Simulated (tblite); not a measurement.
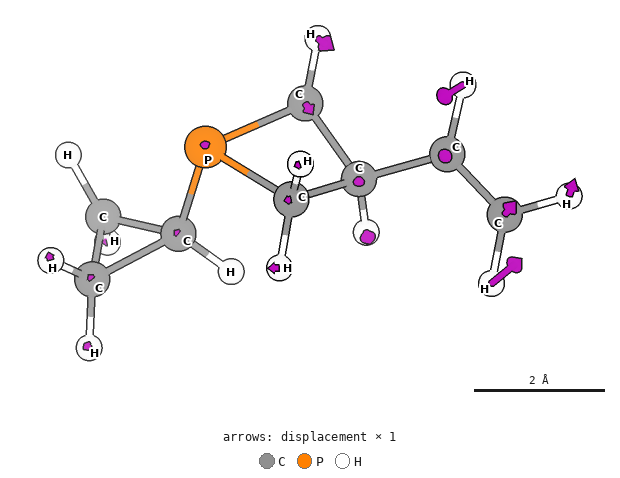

A relaxation of C8H13P. The starting structure is drawn; purple arrows show the displacements, at their true length. The two geometries are superimposed by the best rigid fit.

The picture is a ball-and-stick view, seen from a free direction.

All numbers below come from GFN2-xTB geometry optimisation, gas phase (tblite). 

> Which element moves most?

Hydrogen: up to 0.93 Å, against 0.35 Å for carbon.

> What happened in the run?

The largest move after the best rigid fit is that of an H atom, 0.93 Å. Largest moves by element: H 0.93 Å, C 0.35 Å, P 0.14 Å. Some distances before and after: C–P 1.827 → 1.878 Å, C–H 1.099 → 1.077 Å, C–C 1.560 → 1.544 Å, C–C 1.504 → 1.490 Å. Bond angles that change, for instance: C–C–C 120.6° → 124.7°, C–C–H 115.7° → 112.0°, C–C–H 118.5° → 115.0°. Groups turn about C–C by about 40°. After 111 geometry steps the energy has fallen by 0.230 eV.

The GFN2-xTB geometry optimisation behind this (22 atoms in its input) took 0.79 s (wall time) on one thread of Arm Neoverse V2, with a peak memory of 0.18 GiB. The host was shared with other jobs.
